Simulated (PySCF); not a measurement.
# C₂H₇BO₂Si (SMILES OB(O)[SiH]1CC1): what the fields show

The calculation's input:

```
{"job": {"kind": "uv", "xc": "CAM-B3LYP", "basis": "def2-SVPD", "nstates": 8, "ntriplets": 3}, "charge": 0, "multiplicity": 1}
O      1.585069     1.514939     0.157494
B      1.562669     0.201899    -0.166590
O      2.677732    -0.498245    -0.493358
Si    -0.113156    -0.770977    -0.177861
C     -1.787919     0.056820    -0.530021
C     -1.586766    -0.305565     0.929222
H      2.428763     1.972541     0.155882
H      3.519379    -0.035147    -0.493845
H     -0.170843    -2.196121    -0.524645
H     -1.830533     1.112763    -0.754798
H     -2.555670    -0.494818    -1.050583
H     -1.503032     0.523995     1.616471
H     -2.230080    -1.081597     1.314904
```

Run with:

```sh
OMP_NUM_THREADS=1 python probes_run.py task.json out
```

Geometry: GFN2-xTB.

Level of theory: CAM-B3LYP/def2-SVPD, SCF density, gas phase in PySCF.

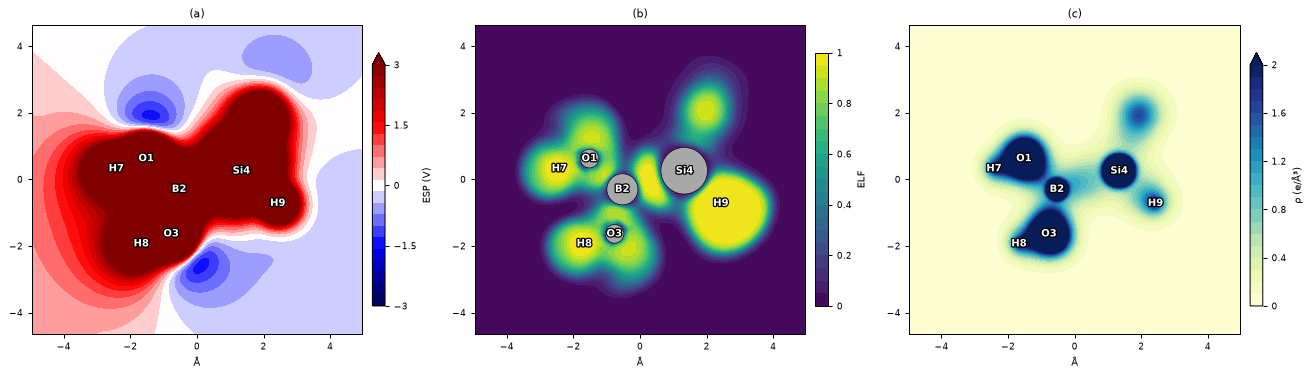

Figure 1. (a) molecular electrostatic potential; (b) electron localisation function; (c) total electron density on the plane of atoms O3, B2 and Si4. Grey discs cover the atomic cores in the ELF map.

Question: What does the map show?

Answer:
- Atoms in the plane: O, B, Si and H.
- B–O (1.35 Å): ρ is about 2.1 e/Å³ halfway; the ELF peaks at about 0.90 between the atoms, as expected for a polar covalent bond.
- Si–B (1.94 Å): ρ is about 0.9 e/Å³ halfway; the ELF peaks at about 1 between the atoms: a covalent bond.
- O–H (0.96 Å): the density is about 3.7 e/Å³ at the midpoint; the ELF climbs to about 1 towards the hydrogen, as it does in any bond to H (a covalent bond by its length).
- Si–H (1.47 Å): ρ at the midpoint is about 0.77 e/Å³; the ELF climbs to about 1 towards the hydrogen.
- The ELF also peaks beside O3 and O1, away from the bonds: lone-pair regions.
- In this plane, outside the dense part of the molecule, the potential is most negative (−1.4 V) near O3.

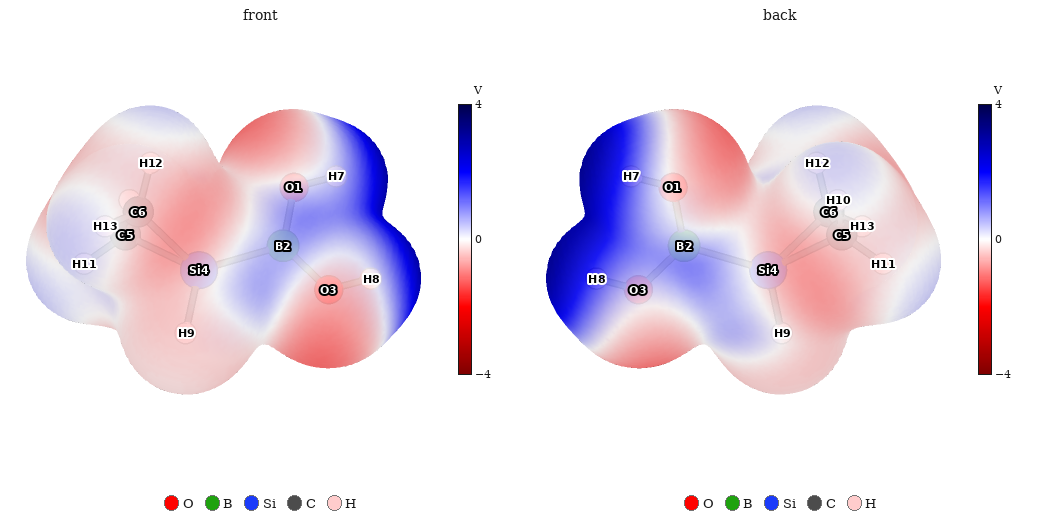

Figure 2. The electrostatic potential painted on the density surface at 0.002 e/bohr³, seen from the front and from behind; the colour scale runs from red (negative) to blue (positive).

Question: Where is the surface potential most negative and most positive?

Answer: The most negative region (about −1.1 V) lies over O1 and O3, the most positive (about +3.0 V) over H7 and H8.

Question: How polar is the molecule by this calculation?

Answer: Its dipole moment is 3.37 D.

Cost: the TDDFT CAM-B3LYP/def2-SVPD run behind this (13 atoms in its input) took 31 s of wall time on one thread of Arm Neoverse V2, with a peak memory of 0.8 GiB. The host was shared with other jobs.
